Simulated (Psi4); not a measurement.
# Single-point calculation of HfF4

HfF4, multiplicity 3, SMILES F[Hf](F)(F)F, computed with CCSD/def2-SVP, UHF (Psi4 1.11).

The run did not end well. The geometry is that of the parent species in another charge or spin state. The geometry comes from this level: PBE0-D4/def2-TZVP.

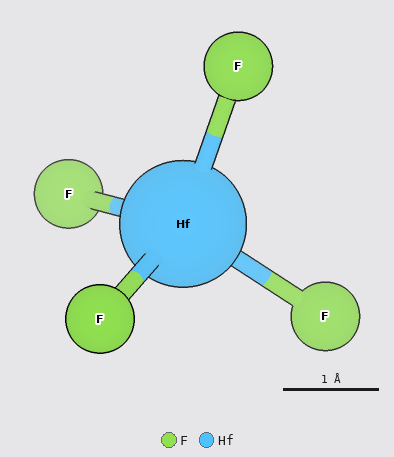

*The input geometry (ball-and-stick view, seen at a tilt). Sticks mark near contacts.*

**Input file (f4hf.in)**
```
memory 2200 MB

molecule {
  0 3
  F     -0.908700    -0.112040     1.661430
  Hf     0.000000     0.000000     0.000000
  F      1.622880    -0.977200     0.099740
  F     -1.093180    -0.727680    -1.368970
  F      0.379000     1.816910    -0.392190
  symmetry c1
}

set {
  basis                     def2-SVP
  reference                 uhf
  puream                    true
  e_convergence             1e-09
  d_convergence             1e-06
  scf_type                  pk
  num_frozen_docc           4
  maxiter                   150
  guess                     sap
  orbital_optimizer_package ooo
}

energy('ccsd')
```

Run as:
```bash
psi4 -i f4hf.in -o f4hf.out -n 1
```

**The program's output**
```
Psi4 1.11 release

   => Loading Basis Set <=

    Name: DEF2-SVP
    Role: ORBITAL
    Keyword: BASIS

    !!!  WARNING: ECP capability is in beta. Please check occupations closely.  !!!

         ---------------------------------------------------------
                                   SCF
                              UHF Reference
                        1 Threads,   2098 MiB Core
         ---------------------------------------------------------

  ==> Geometry <==

    Molecular point group: c1
    Full point group: C1

    Geometry (in Angstrom), charge = 0, multiplicity = 3:

       Center              X                  Y                   Z               Mass
    ------------   -----------------  -----------------  -----------------  -----------------
         F           -0.908700000000    -0.112039257701     1.661429257701    18.998403162730
         HF           0.000000000000     0.000000742299    -0.000000742299   179.946557000000
         F            1.622880000000    -0.977199257701     0.099739257701    18.998403162730
         F           -1.093180000000    -0.727679257701    -1.368970742299    18.998403162730
         F            0.379000000000     1.816910742299    -0.392190742299    18.998403162730

  Running in c1 symmetry.

  Rotational constants: A =      0.09246  B =      0.09246  C =      0.09246 [cm^-1]
  Rotational constants: A =   2772.01809  B =   2772.01406  C =   2771.99682 [MHz]
  Nuclear repulsion =  203.528571326276847

  Charge       = 0
  Multiplicity = 3
  Electrons    = 48
  Nalpha       = 25
  Nbeta        = 23

  ==> Algorithm <==

  SCF Algorithm Type is PK.
  DIIS enabled.
  MOM disabled.
  Fractional occupation disabled.
  Guess Type is SAP.
  Energy threshold   = 1.00e-09
  Density threshold  = 1.00e-06
  Integral threshold = 1.00e-12

  ==> Primary Basis <==

  Basis Set: DEF2-SVP
    Blend: DEF2-SVP
    Number of shells: 36
    Number of basis functions: 88
    Number of Cartesian functions: 97
    Spherical Harmonics?: true
    Max angular momentum: 3

  Core potential: DEF2-SVP
    Number of shells: 4
    Number of ECP primitives: 10
    Number of ECP core electrons: 60
    Max angular momentum: 3

  ==> Integral Setup <==

  Using in-core PK algorithm.
   Calculation information:
      Number of atoms:                   5
      Number of AO shells:              36
      Number of primitives:             67
      Number of atomic orbitals:        97
      Number of basis functions:        88

      Integral cutoff                 1.00e-12
      Number of threads:                 1

  Performing in-core PK
  Using 15338972 doubles for integral storage.
  We computed 183544 shell quartets total.
  Whereas there are 222111 unique shell quartets.

  ==> DiskJK: Disk-Based J/K Matrices <==

    J tasked:                  Yes
    K tasked:                  Yes
    wK tasked:                  No
    Memory [MiB]:             1573
    Schwarz Cutoff:          1E-12

  Minimum eigenvalue in the overlap matrix is 1.3013220754E-02.
  Reciprocal condition number of the overlap matrix is 3.4894198480E-03.
    Using symmetric orthogonalization.

  ==> Pre-Iterations <==

  ==> SAP guess <==

   => Molecular Quadrature <=

    Radial Scheme          =       TREUTLER
    Pruning Scheme         =           NONE
    Nuclear Scheme         =       TREUTLER

    Blocking Scheme        =         OCTREE
    BS radius alpha        =              1
    Pruning alpha          =              1
    Radial Points          =             75
    Spherical Points       =            302
    Total Points           =         109720
    Total Blocks           =            897
    Max Points             =            256
    Max Functions          =             85
    Weights Tolerance      =       1.00E-15

   -------------------------------------------------------
    Irrep   Nso     Nmo     Nalpha   Nbeta   Ndocc  Nsocc
   -------------------------------------------------------
     A         88      88      25      23      23       2
   -------------------------------------------------------
    Total      88      88      25      23      23       2
   -------------------------------------------------------

  ==> Iterations <==

                        Total Energy        Delta E     RMS |[F,P]|

   @UHF iter   1:   865.73199828614122    8.65732e+02   3.04051e+00 ODA
   @UHF iter   2:  -443.66940761486558   -1.30940e+03   1.25717e-02 ADIIS+DIIS
   @UHF iter   3:  -444.67493434921562   -1.00553e+00   7.58342e-03 ADIIS+DIIS
   @UHF iter   4:  -444.81491792167446   -1.39984e-01   1.06745e-03 ADIIS+DIIS
   @UHF iter   5:  -444.82563295864793   -1.07150e-02   7.47594e-04 ADIIS+DIIS
   @UHF iter   6:  -444.83253913264957   -6.90617e-03   7.30822e-04 ADIIS+DIIS
   @UHF iter   7:  -444.83253913264957    0.00000e+00   7.19133e-04 ADIIS+DIIS
   @UHF iter   8:  -444.83253913264957    0.00000e+00   7.19909e-04 ADIIS+DIIS
   @UHF iter   9:  -444.83253913264957    0.00000e+00   7.20555e-04 ADIIS+DIIS
   @UHF iter  10:  -444.83253913264957    0.00000e+00   7.20915e-04 ADIIS+DIIS
[... 130 lines of further cycles ...]
   @UHF iter 141:  -444.89522500068483   -2.13986e-05   1.01906e-04 ADIIS+DIIS
   @UHF iter 142:  -444.89524648507052   -2.14844e-05   1.01976e-04 ADIIS+DIIS
   @UHF iter 143:  -444.89526819814853   -2.17131e-05   1.02046e-04 ADIIS+DIIS
   @UHF iter 144:  -444.89529017316761   -2.19750e-05   1.02117e-04 ADIIS+DIIS
   @UHF iter 145:  -444.89531233976857   -2.21666e-05   1.02187e-04 ADIIS+DIIS
   @UHF iter 146:  -444.89533458542826   -2.22457e-05   1.02257e-04 ADIIS+DIIS
   @UHF iter 147:  -444.89535682220514   -2.22368e-05   1.02327e-04 ADIIS+DIIS
   @UHF iter 148:  -444.89537902008453   -2.21979e-05   1.02395e-04 ADIIS+DIIS
   @UHF iter 149:  -444.89540119674780   -2.21767e-05   1.02463e-04 ADIIS+DIIS
   @UHF iter 150:  -444.89542341904530   -2.22223e-05   1.02529e-04 ADIIS+DIIS

RuntimeError:
Fatal Error: SCF did not converge and FAIL_ON_MAXITER is set to true.

Printing out the relevant lines from the Psithon --> Python processed input file:
    core.set_global_option("SCF_TYPE", "pk")
    core.set_global_option("NUM_FROZEN_DOCC", 4)
    core.set_global_option("MAXITER", 150)
    core.set_global_option("GUESS", "sap")
    core.set_global_option("ORBITAL_OPTIMIZER_PACKAGE", "ooo")
--> energy('ccsd')

!----------------------------------------------------------------------------------!
!                                                                                  !
! Fatal Error: SCF did not converge and FAIL_ON_MAXITER is set to true.            !
!                                                                                  !
!----------------------------------------------------------------------------------!

    Psi4 run time: 0:00:36.03
```

**Outcome**

| quantity | value |
| --- | --- |
| outcome | not converged |
| hardware | 1 thread of Intel Xeon @ 2.50GHz (Skylake/Cascade Lake), 189 GiB of memory available, shared host |
| wall time | 40 s |
| peak memory | 0.28 GiB |

The run did not converge: “Fatal Error: SCF did not converge and FAIL_ON_MAXITER is set to true.” Its last values are not results.
